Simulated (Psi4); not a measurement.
# LiCl (SMILES [Li][Cl]): SVWN5/cc-pVTZ

Aim: the energy change on altering one bond length of LiCl at SVWN5/cc-pVTZ, from 2 runs. 

The calculation is run with Psi4 1.11.

2 further runs of the same task are left out: 2 that didn't finish.

### 1 The system as given

The species is LiCl (2 atoms), meant as a singlet with charge 0. As SMILES, `[Li][Cl]`. The shape is that of a PBE0-D4/def2-TZVP optimisation.

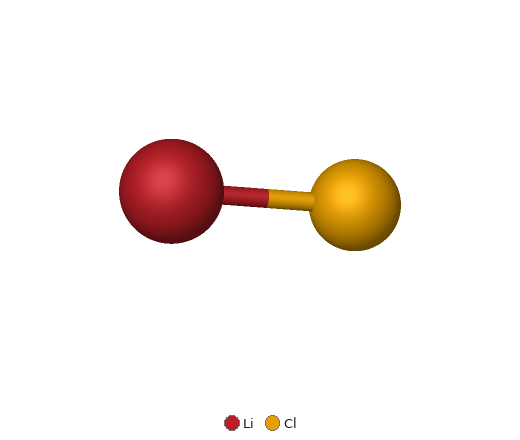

The structure, seen from a chosen angle (lithium red, chlorine amber).

### 2 Energy and gradient at SVWN5/cc-pVTZ

job.in reads:

```
memory 2.2 GB

molecule system {
  0 1
  Li     0.857060    -0.306110     0.430800
  Cl    -0.857060     0.306110    -0.430800
  symmetry c1
}

set basis cc-pVTZ
set reference rks
set puream true
set e_convergence 1e-09
set d_convergence 1e-08
set scf_type pk
set dft_radial_points 99
set dft_spherical_points 590

E, wfn = gradient('scf', dft_functional={"name": "SVWN5", "x_functionals": {"LDA_X": {}}, "c_functionals": {"LDA_C_VWN": {}}}, return_wfn=True)
oeprop(wfn, 'QUADRUPOLE', 'MULLIKEN_CHARGES', 'LOWDIN_CHARGES', title='SCF')
print_variables()
```

The run is started by

```console
psi4 -n 1 job.in job.out
```

job.out:

```text
[...]
  Running in c1 symmetry.
[...]
  Nuclear repulsion =   13.401573267131242
[...]
  Multiplicity = 1
[...]
  Nalpha       = 10
  Nbeta        = 10
[...]
    Number of basis functions: 64
[...]
   @RKS iter   1:  -466.08343314097738   -1.90534e-01   7.18873e-03 ADIIS/DIIS
[...]
   @RKS iter   9:  -466.19366193476378   -3.45040e-11   1.69109e-09 DIIS
[...]
    Orbital Energies [Eh]
    ---------------------
    Doubly Occupied:
       1A   -100.241746     2A     -9.049497     3A     -6.903620
       4A     -6.903026     5A     -6.903026     6A     -1.867461
       7A     -0.643698     8A     -0.240983     9A     -0.219444
      10A     -0.219444
[...]
  @RKS Final Energy:  -466.19366193476378
   => Energetics <=
    Nuclear Repulsion Energy =             13.4015732671312424
    One-Electron Energy =                -673.4640890491771188
    Two-Electron Energy =                 222.3730065154718432
    DFT Exchange-Correlation Energy =     -28.5041526681896755
    Empirical Dispersion Energy =           0.0000000000000000
    VV10 Nonlocal Energy =                  0.0000000000000000
    Total Energy =                       -466.1936619347637816
[...]
  -Total Gradient:
     Atom            X                  Y                   Z
    ------   -----------------  -----------------  -----------------
       1       -0.000000000000    -0.000000000000     0.000957100724
       2        0.000000000000    -0.000000000000    -0.000958555198
[...]
 Multipole Moments:
 ------------------------------------------------------------------------------------
     Multipole            Electronic (a.u.)      Nuclear  (a.u.)        Total (a.u.)
 ------------------------------------------------------------------------------------
 L = 1.  Multiply by 2.5417464519 to convert [e a0] to [Debye]
 Dipole X            :          0.0000000           -0.0000000            0.0000000
 Dipole Y            :         -0.0000000            0.0000000           -0.0000000
 Dipole Z            :          3.9276120           -1.3020944            2.6255176
 Magnitude           :                                                    2.6255176
 L = 2.  Multiply by 1.3450342976 to convert [e a0^2] to [Debye ang]
 Quadrupole XX       :        -12.3843019            0.0000000          -12.3843019
 Quadrupole XY       :         -0.0000000           -0.0000000           -0.0000000
[...]
  Mulliken Charges: (a.u.)
   Center  Symbol    Alpha    Beta     Spin     Total
       1    LI     1.34022  1.34022  0.00000  0.31957
       2    CL     8.65978  8.65978  0.00000 -0.31957
   Total alpha = 10.00000, Total beta = 10.00000, Total charge = -0.00000
  Lowdin Charges: (a.u.)
   Center  Symbol    Alpha    Beta     Spin     Total
       1    LI     1.69872  1.69872  0.00000 -0.39745
       2    CL     8.30128  8.30128  0.00000  0.39745
  Total alpha = 10.00000, Total beta = 10.00000, Total charge = -0.00000
[...]
```

Run time: 33 s. Hardware: 1 thread of Intel Xeon at 2.50GHz (Skylake/Cascade Lake), shared host; peak memory 0.51 GiB.

### 3 The distorted shape: the energy at SVWN5/cc-pVTZ

clli.py reads:

```python
import psi4

psi4.set_memory('2200 MB')
psi4.set_num_threads(1)
psi4.set_output_file('psi4.out', False)

molecule = psi4.geometry("""
Li     4.21092964    -1.50398767     2.11661798
Cl    -1.61960867     0.57846406    -0.81409401
units au
symmetry c1
""")

options = {'basis': 'cc-pVTZ', 'puream': True, 'e_convergence': 1e-09, 'd_convergence': 1e-08, 'scf_type': 'pk', 'dft_radial_points': 99, 'dft_spherical_points': 590}
psi4.set_options(options)

e, wfn = psi4.energy('scf', dft_functional={"name": "SVWN5", "x_functionals": {"LDA_X": {}}, "c_functionals": {"LDA_C_VWN": {}}}, return_wfn=True)
psi4.oeprop(wfn, 'DIPOLE', 'LOWDIN_CHARGES', 'MAYER_INDICES')
print(f'scf energy: {e:.10f} Eh')
for k, v in sorted(psi4.core.scalar_variables().items()):
    print(f'{k:45s} {v:18.10f}')
```

The run is started by

```console
python clli.py
```

psi4.out:

```text
[...]
  Running in c1 symmetry.
[...]
  Nuclear repulsion =    7.445385988187843
[...]
  Multiplicity = 1
[...]
  Nalpha       = 10
  Nbeta        = 10
[...]
    Number of basis functions: 64
[...]
   @RKS iter   1:  -465.97630303123469   -1.46216e-01   7.19792e-03 ADIIS/DIIS
[...]
   @RKS iter  12:  -466.10410500643809   -5.11591e-12   3.62166e-09 DIIS
[...]
    Orbital Energies [Eh]
    ---------------------
    Doubly Occupied:
       1A   -100.190582     2A     -8.996778     3A     -6.853488
       4A     -6.849342     5A     -6.849342     6A     -1.989480
       7A     -0.578203     8A     -0.171513     9A     -0.155286
      10A     -0.155286
[...]
  @RKS Final Energy:  -466.10410500643809
   => Energetics <=
    Nuclear Repulsion Energy =              7.4453859881878426
    One-Electron Energy =                -662.2341898818579011
    Two-Electron Energy =                 217.1069786427439396
    DFT Exchange-Correlation Energy =     -28.4222797555119229
    Empirical Dispersion Energy =           0.0000000000000000
    VV10 Nonlocal Energy =                  0.0000000000000000
    Total Energy =                       -466.1041050064380897
[...]
 Multipole Moments:
 ------------------------------------------------------------------------------------
     Multipole            Electronic (a.u.)      Nuclear  (a.u.)        Total (a.u.)
 ------------------------------------------------------------------------------------
 L = 1.  Multiply by 2.5417464519 to convert [e a0] to [Debye]
 Dipole X            :         -0.0000000            0.0000000           -0.0000000
 Dipole Y            :          0.0000000           -0.0000000            0.0000000
 Dipole Z            :          7.5187050           -2.3437487            5.1749563
 Magnitude           :                                                    5.1749563
[...]
```

On the terminal:

```text
scf energy: -466.1041050064 Eh
CURRENT ENERGY                                   -466.1041050064
CURRENT REFERENCE ENERGY                         -466.1041050064
DD SOLVATION ENERGY                                 0.0000000000
DFT FUNCTIONAL TOTAL ENERGY                      -466.1041050064
DFT TOTAL ENERGY                                 -466.1041050064
DFT VV10 ENERGY                                     0.0000000000
DFT XC ENERGY                                     -28.4222797555
GRID ELECTRONS ALPHA                               10.0000000623
GRID ELECTRONS BETA                                10.0000000623
GRID ELECTRONS TOTAL                               20.0000001246
NUCLEAR REPULSION ENERGY                            7.4453859882
ONE-ELECTRON ENERGY                              -662.2341898819
PCM POLARIZATION ENERGY                             0.0000000000
PE ENERGY                                           0.0000000000
SCF ITERATION ENERGY                             -466.1041050064
SCF ITERATIONS                                     12.0000000000
SCF TOTAL ENERGY                                 -466.1041050064
TWO-ELECTRON ENERGY                               217.1069786427
XC GRID RADIAL POINTS                              99.0000000000
XC GRID SPHERICAL POINTS                          590.0000000000
XC GRID TOTAL POINTS                           113970.0000000000
```

Wall time 15 s (1 thread of Intel Xeon at 2.50GHz (Skylake/Cascade Lake), shared host); peak memory 0.51 GiB.

### 4 Summary of results

At SVWN5/cc-pVTZ:

| quantity | value |
| --- | --- |
| first shape: total energy | -466.19366 Eh |
| first shape: dipole moment | 6.67 D |
| first shape: HOMO energy | -5.97 eV |
| first shape: LUMO energy | -1.68 eV |
| first shape: HOMO–LUMO gap | 4.29 eV |
| first shape: largest force on an atom | 0.049 eV/Å |
| distorted shape: total energy | -466.10411 Eh |
| distorted shape: dipole moment | 13.15 D |
| distorted shape: HOMO energy | -4.23 eV |
| distorted shape: LUMO energy | -3.31 eV |
| distorted shape: HOMO–LUMO gap | 0.91 eV |
| energy change with the Li1–Cl2 bond stretched from 2.014 to 3.625 Å | 2.437 eV |

In words: With the Li1–Cl2 bond stretched from 2.014 to 3.625 Å the energy rises by 2.44 eV (56 kcal/mol). The first shape isn't relaxed at this level, so the change isn't measured from a minimum.
